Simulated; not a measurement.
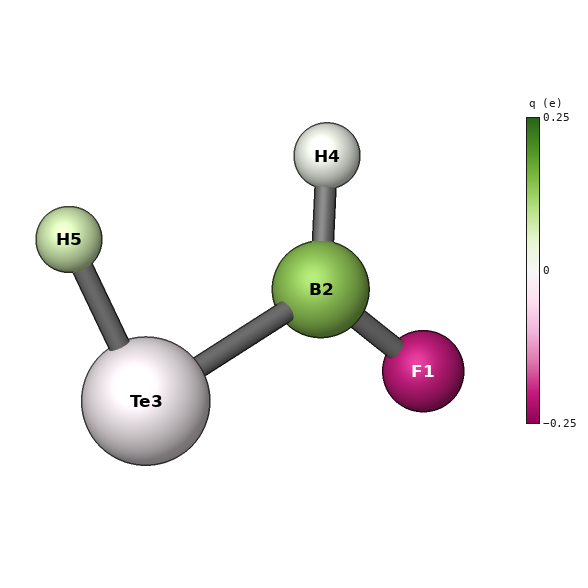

Atoms are coloured by their Mulliken charges. The geometry was computed by an optimisation with PBE0-D4/def2-TZVP. No frequency run is at hand to confirm it as a minimum. Properties computed with RKS PBE0-D4/def2-TZVP, core potentials on Te.

Q: Which atom carries the highest charge (most positive or least negative)?

A: B2 (0.13 e).

Q: And the lowest?

A: F1 (−0.20 e).

Give the Mulliken charges atom by atom.

| atom | value (e) |
| --- | --- |
| F1 | −0.20 |
| B2 | 0.13 |
| Te3 | −0.01 |
| H4 | 0.01 |
| H5 | 0.07 |

Mulliken values depend strongly on the basis set and can even reverse the polarity of a bond.

Timing: the PBE0-D4/def2-TZVP run behind this (5 atoms in its input) took 22 s on 2 threads of Intel Xeon Platinum 8259CL. The host was shared with other jobs. The program was a development build.
